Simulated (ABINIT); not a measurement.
# Phonons q calculation of ZnH (part 1 of 3)

ZnH (2 atoms in the cell), computed with Kohn-Sham DFT of a periodic cell, PBEsol, JTH PAW PBE v2.0, no spin polarisation (ABINIT 10.8.3).

The structure was made by swapping elements on the sites of another compound; it need not be a known phase. Some settings of this run were made unusual or wrong on purpose.

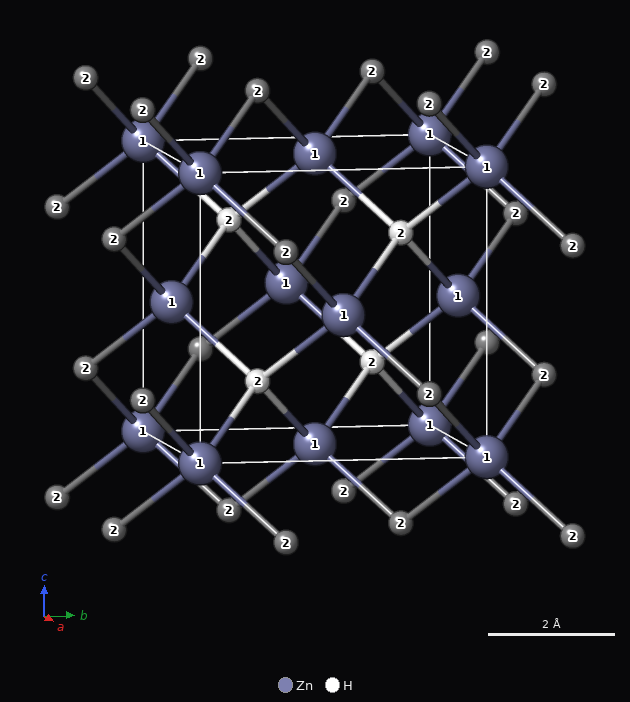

**Figure 1.** The structure (ball-and-stick view of the cell 4 times as large as that of the calculation, set on its symmetry axes, seen slightly off an axis; neighbours outside the cell are drawn fainter; atoms are numbered from 1 in the order of the input). Near neighbours in the crystal (not all of them lie inside the picture): Zn has 4 H at 2.02 Å; H has 4 Zn at 2.02 Å.

The input:
```
ndtset 3

pp_dirpath "./"
pseudos "Zn.GGA_PBE-JTH.xml, H.GGA_PBE-JTH.xml"

acell 6.2394507893 6.2394507893 6.2394507893
rprim
     0.0000000000     0.7071067812     0.7071067812
     0.7071067812     0.0000000000     0.7071067812
     0.7071067812     0.7071067812     0.0000000000
ntypat 2
znucl 30 1
natom 2
typat 1 2
xred
            0.0            0.0            0.0
            1/4            1/4            1/4

ecut 517.016339 eV
pawecutdg 38.0
pawxcdev 0

ngkpt 2 2 2
nshiftk 1
shiftk 0.0 0.0 0.0

ixc -116133

nband 15
occopt 3
tsmear 0.00183747

nstep 75

prteig 0
prtebands 0
prtwf 0
prtden 0
prtpot 0

kptopt1 1
tolvrs1 1.0e-11
prtwf1 1
tolwfr1 1.0e-14
nbdbuf1 4
nline1 6

rfphon2 1
rfatpol2 1 2
rfdir2 1 1 1
getwfk2 1
kptopt2 3
nqpt2 1
qpt2 1/2 0.0 1/2
tolvrs2 1.0e-8

rfphon3 1
rfatpol3 1 2
rfdir3 1 1 1
getwfk3 1
kptopt3 3
nqpt3 1
qpt3 1/2 1/2 1/2
tolvrs3 1.0e-8
```

Run as:
```bash
abinit run.abi > log 2>&1
```

Log:
```
.Version 10.8.3 of ABINIT
 DATASET    1 : space group F-4 3 m (#216); Bravais cF (face-center cubic)
================================================================================
 Values of the parameters that define the memory need for DATASET  1.
     intxc =       0    ionmov =       0      iscf =      17    lmnmax =      18
     lnmax =       6     mgfft =      27  mpssoang =       3    mqgrid =    3001
     natom =       2  nloc_mem =       2    nspden =       1   nspinor =       1
    nsppol =       1      nsym =      24    n1xccc =       1    ntypat =       2
    occopt =       3   xclevel =       2
       mpw =         350          nfft =       19683          nkpt =           3
 PAW method is used; the additional fine FFT grid is defined by:
   mgfftf=        36    nfftf =     46656
================================================================================
================================================================================

 DATASET    2 : space group F-4 3 m (#216); Bravais cF (face-center cubic)
================================================================================
 Values of the parameters that define the memory need for DATASET  2 (RF).
     intxc =       0      iscf =       7    lmnmax =      18     lnmax =       6
     mgfft =      27  mpssoang =       3    mqgrid =    3001     natom =       2
  nloc_mem =       2    nspden =       1   nspinor =       1    nsppol =       1
      nsym =      24    n1xccc =       1    ntypat =       2    occopt =       3
   xclevel =       2
      nfft =       19683          nkpt =           8
================================================================================
================================================================================

 DATASET    3 : space group F-4 3 m (#216); Bravais cF (face-center cubic)
================================================================================
 Values of the parameters that define the memory need for DATASET  3 (RF).
     intxc =       0      iscf =       7    lmnmax =      18     lnmax =       6
     mgfft =      27  mpssoang =       3    mqgrid =    3001     natom =       2
  nloc_mem =       2    nspden =       1   nspinor =       1    nsppol =       1
      nsym =      24    n1xccc =       1    ntypat =       2    occopt =       3
   xclevel =       2
      nfft =       19683          nkpt =           8
================================================================================
================================================================================

--------------------------------------------------------------------------------
------------- Echo of variables that govern the present computation ------------
--------------------------------------------------------------------------------
 -outvars: echo values of preprocessed input variables --------
            acell      6.2394507893E+00  6.2394507893E+00  6.2394507893E+00 Bohr
              amu      6.53900000E+01  1.00794000E+00
             ecut      1.90000000E+01 Hartree
           getwfk1          0
           getwfk2          1
           getwfk3          1
             iscf1         17
             iscf2          7
             iscf3          7
              ixc     -116133
           jdtset        1    2    3
           kptopt1          1
           kptopt2          3
           kptopt3          3
         kptrlatt        2    0    0      0    2    0      0    0    2
          kptrlen      1.24789016E+01
            natom           2
            nband1         15
            nband2         15
            nband3         15
           nbdbuf1          4
           nbdbuf2          2
           nbdbuf3          2
           ndtset           3
            ngfft          27      27      27
          ngfftdg          36      36      36
             nkpt1          3
             nkpt2          8
             nkpt3          8
            nline1          6
            nline2          4
            nline3          4
             nqpt1          0
             nqpt2          1
             nqpt3          1
            nstep          75
             nsym          24
           ntypat           2
           occopt           3
        optdriver1          0
        optdriver2          1
        optdriver3          1
        pawecutdg      3.80000000E+01 Hartree
         pawxcdev           0
           prtden           0
        prtebands           0
           prteig           0
            prtwf1          1
            prtwf2          0
            prtwf3          0
              qpt1     0.00000000E+00  0.00000000E+00  0.00000000E+00
              qpt2     5.00000000E-01  0.00000000E+00  5.00000000E-01
              qpt3     5.00000000E-01  5.00000000E-01  5.00000000E-01
           rfphon1          0
           rfphon2          1
           rfphon3          1
            rprim      0.0000000000E+00  7.0710678120E-01  7.0710678120E-01
                       7.0710678120E-01  0.0000000000E+00  7.0710678120E-01
                       7.0710678120E-01  7.0710678120E-01  0.0000000000E+00
          spgroup         216
           tolvrs1     1.00000000E-11
           tolvrs2     1.00000000E-08
           tolvrs3     1.00000000E-08
           tolwfr1     1.00000000E-14
           tolwfr2     0.00000000E+00
           tolwfr3     0.00000000E+00
           tsmear      1.83747000E-03 Hartree
            typat      1  2
           useylm           1
           xangst      0.0000000000E+00  0.0000000000E+00  0.0000000000E+00
                       1.1673538042E+00  1.1673538042E+00  1.1673538042E+00
            xcart      0.0000000000E+00  0.0000000000E+00  0.0000000000E+00
                       2.2059789820E+00  2.2059789820E+00  2.2059789820E+00
             xred      0.0000000000E+00  0.0000000000E+00  0.0000000000E+00
                       2.5000000000E-01  2.5000000000E-01  2.5000000000E-01
            znucl       30.00000    1.00000

================================================================================

 chkinp: Checking input parameters for consistency, jdtset=   1.

 chkinp: Checking input parameters for consistency, jdtset=   2.

 chkinp: Checking input parameters for consistency, jdtset=   3.

================================================================================
== DATASET  1 ==================================================================

--- !DatasetInfo
iteration_state: {dtset: 1, }
dimensions: {natom: 2, nkpt: 3, mband: 15, nsppol: 1, nspinor: 1, nspden: 1, mpw: 350, }
cutoff_energies: {ecut:  19.0, pawecutdg:  38.0, }
electrons: {nelect:   1.30000000E+01, charge:   0.00000000E+00, occopt:   3.00000000E+00, tsmear:   1.83747000E-03, }
meta: {optdriver: 0, ionmov: 0, optcell: 0, iscf: 17, paral_kgb: 0, }
...

 Real(R)+Recip(G) space primitive vectors, cartesian coordinates (Bohr,Bohr^-1):
 R(1)=  0.0000000  4.4119580  4.4119580  G(1)= -0.1133284  0.1133284  0.1133284
 R(2)=  4.4119580  0.0000000  4.4119580  G(2)=  0.1133284 -0.1133284  0.1133284
 R(3)=  4.4119580  4.4119580  0.0000000  G(3)=  0.1133284  0.1133284 -0.1133284
 Unit cell volume ucvol=  1.7176082E+02 bohr^3
 Angles (23,13,12)=  6.00000000E+01  6.00000000E+01  6.00000000E+01 degrees

 Coarse grid specifications (used for wave-functions):

 getcut: wavevector=  0.0000  0.0000  0.0000  ngfft=  27  27  27
         ecut(hartree)=     19.000   => boxcut(ratio)=   2.12680

 Fine grid specifications (used for densities):

 getcut: wavevector=  0.0000  0.0000  0.0000  ngfft=  36  36  36
         ecut(hartree)=     38.000   => boxcut(ratio)=   2.07921

--- Pseudopotential description ------------------------------------------------
- pspini: atom type   1  psp file is ./Zn.GGA_PBE-JTH.xml
 Pseudopotential format is: paw10
 basis_size (lnmax)=  6 (lmn_size= 18), orbitals=   0   0   1   1   2   2
 Spheres core radius: rc_sph= 2.30769763
 Shapefunction is SIN type: shapef(r)=[sin(pi*r/rshp)/(pi*r/rshp)]**2
 Radius for shape functions =  1.80965103
 Compensation charge density is not taken into account in XC energy/potential

- pspini: atom type   2  psp file is ./H.GGA_PBE-JTH.xml
 Pseudopotential format is: paw10
 basis_size (lnmax)=  3 (lmn_size=  5), orbitals=   0   0   1
 Spheres core radius: rc_sph= 0.99495033
 Shapefunction is SIN type: shapef(r)=[sin(pi*r/rshp)/(pi*r/rshp)]**2
 Radius for shape functions =  0.79672474
 Compensation charge density is not taken into account in XC energy/potential

   1.11082043E+02                                ecore*ucvol(ha*bohr**3)
--------------------------------------------------------------------------------

================================================================================

--- !BeginCycle
iteration_state: {dtset: 1, }
solver: {iscf: 17, nstep: 75, nline: 6, wfoptalg: 10, }
tolerances: {tolwfr: 1.00E-14, tolvrs: 1.00E-11, }
...

     iter   Etot(hartree)      deltaE(h)  residm     nres2
 ETOT  1  -64.773848998001    -6.477E+01 6.169E-01 2.117E+00
 ETOT  2  -64.867392570978    -9.354E-02 1.417E-04 6.594E-01
 ETOT  3  -64.865088008375     2.305E-03 1.400E-02 9.889E-02
 ETOT  4  -64.864641791216     4.462E-04 4.180E-03 3.764E-03
 ETOT  5  -64.864685253941    -4.346E-05 1.967E-05 1.894E-03
 ETOT  6  -64.864692367186    -7.113E-06 6.236E-05 2.662E-03
 ETOT  7  -64.864684777963     7.589E-06 1.791E-05 7.454E-05
 ETOT  8  -64.864685373104    -5.951E-07 3.880E-07 3.024E-06
 ETOT  9  -64.864685426311    -5.321E-08 3.464E-09 1.954E-06
 ETOT 10  -64.864685440542    -1.423E-08 9.737E-08 6.843E-06
 ETOT 11  -64.864685673439    -2.329E-07 3.662E-07 5.560E-05
 ETOT 12  -64.864686644850    -9.714E-07 1.137E-06 2.670E-04
 ETOT 13  -64.864686025050     6.198E-07 1.096E-05 1.372E-04
 ETOT 14  -64.864685542539     4.825E-07 6.339E-07 2.019E-05
 ETOT 15  -64.864685465982     7.656E-08 1.029E-07 3.292E-06
 ETOT 16  -64.864685453166     1.282E-08 1.911E-08 4.557E-07
 ETOT 17  -64.864685451564     1.602E-09 5.927E-09 5.078E-09
 ETOT 18  -64.864685452414    -8.505E-10 9.673E-12 1.256E-08
 ETOT 19  -64.864685452405     9.138E-12 2.865E-12 1.087E-08
 ETOT 20  -64.864685452406    -1.563E-13 1.780E-12 1.024E-08
 ETOT 21  -64.864685452396     9.067E-12 1.502E-11 9.640E-09
 ETOT 22  -64.864685452373     2.299E-11 1.444E-13 1.138E-08
 ETOT 23  -64.864685452357     1.624E-11 1.102E-13 1.256E-08
 ETOT 24  -64.864685452328     2.952E-11 1.789E-14 1.474E-08
 ETOT 25  -64.864685452321     6.423E-12 1.494E-14 1.537E-08
 ETOT 26  -64.864685452509    -1.881E-10 5.820E-12 9.094E-11
 ETOT 27  -64.864685452509     4.263E-13 6.051E-13 6.264E-12
 ETOT 28  -64.864685452509    -2.984E-13 9.449E-15 3.515E-12

 At SCF step   28  max residual=  9.45E-15 < tolwfr=  1.00E-14 AND nres2   =  3.51E-12 < tolvrs=  1.00E-11 =>converged.

 Cartesian components of stress tensor (hartree/bohr^3)
  sigma(1 1)=  6.48984681E-04  sigma(3 2)=  0.00000000E+00
  sigma(2 2)=  6.48984681E-04  sigma(3 1)=  0.00000000E+00
  sigma(3 3)=  6.48984681E-04  sigma(2 1)=  0.00000000E+00
```

Timing: a run of the ABINIT calculation behind this needed 90 s on one thread of Arm Neoverse V2. The host was shared with other jobs.
